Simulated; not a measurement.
```
atom    x (Å)    y (Å)    z (Å)
  Li   0.1236   0.2617  -2.7387
   C  -0.0138   0.0478   0.6866
  Cl  -0.1129  -0.9255  -0.8337
   H  -0.1782  -0.6639   1.4903
   H  -0.7984   0.7976   0.6559
   H   0.9797   0.4824   0.7396
```

Geometry: PBE0-D4/def2-TZVP.

All numbers below come from RKS PBE0-D4/def2-TZVPPD.

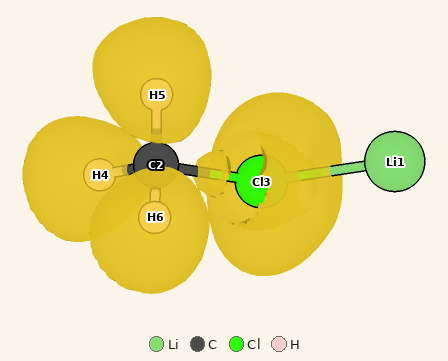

CH3ClLi (charge +1). Isosurface of the electron localisation function at 0.8 (yellow), seen from one side. Core shells and regions of very low density are left out.

### What do the ELF domains correspond to?

The surface consists of one region between bonded C–Cl atoms (shared pairs), three regions around hydrogen nuclei and one region wrapped around Cl (its valence shell).

Values along some short contacts:
C–Cl (1.81 Å): the ELF peaks at about 0.90 between the atoms: a shared electron pair. Li–Cl (2.26 Å): the ELF peaks at about 0.90 in the valence shell of Cl, 0.9 Å from its nucleus, and falls to about 0.05 next to Li: a closed-shell, largely ionic contact.

The PBE0-D4/def2-TZVPPD run behind this (6 atoms in its input) took 2.3 s of wall time on 2 threads (processor not recorded). Command: `dft run in.yaml --threads 2 --pin off --events-out ev --progress --plain --max-ram 5222MiB`. The program was a development build.
